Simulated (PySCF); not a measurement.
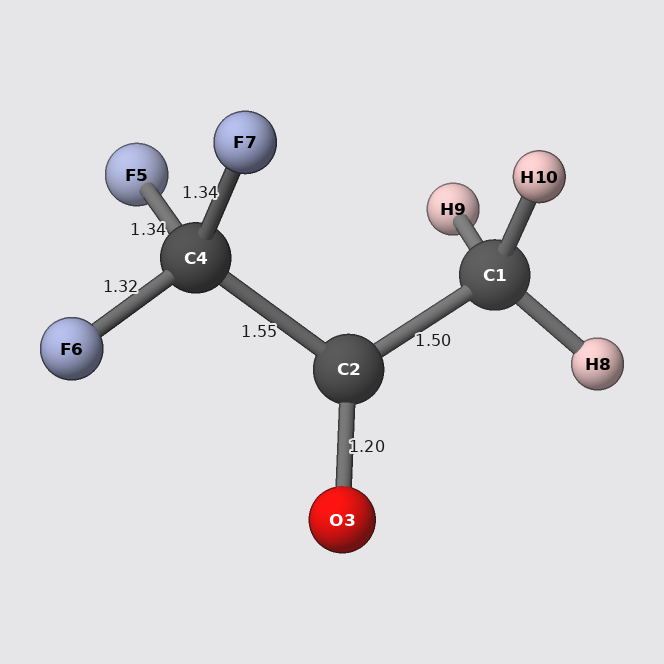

Bond lengths are marked in Å; every bond is drawn as one stick. Computed geometry: PBE0-D3(BJ)/def2-SVP optimisation. No frequency run is at hand to confirm it as a minimum.

Q: Which of the marked bonds are single, double, triple or aromatic?

A: C1–C2 single; C2–O3 double; C2–C4 single; C4–F5 single; C4–F6 single; C4–F7 single.

Q: Give the structure as SMILES.

A: CC(=O)C(F)(F)F

The PBE0-D3(BJ)/def2-SVP geometry optimisation behind this (10 atoms in its input) took 38 s of wall time on one thread (processor not recorded).
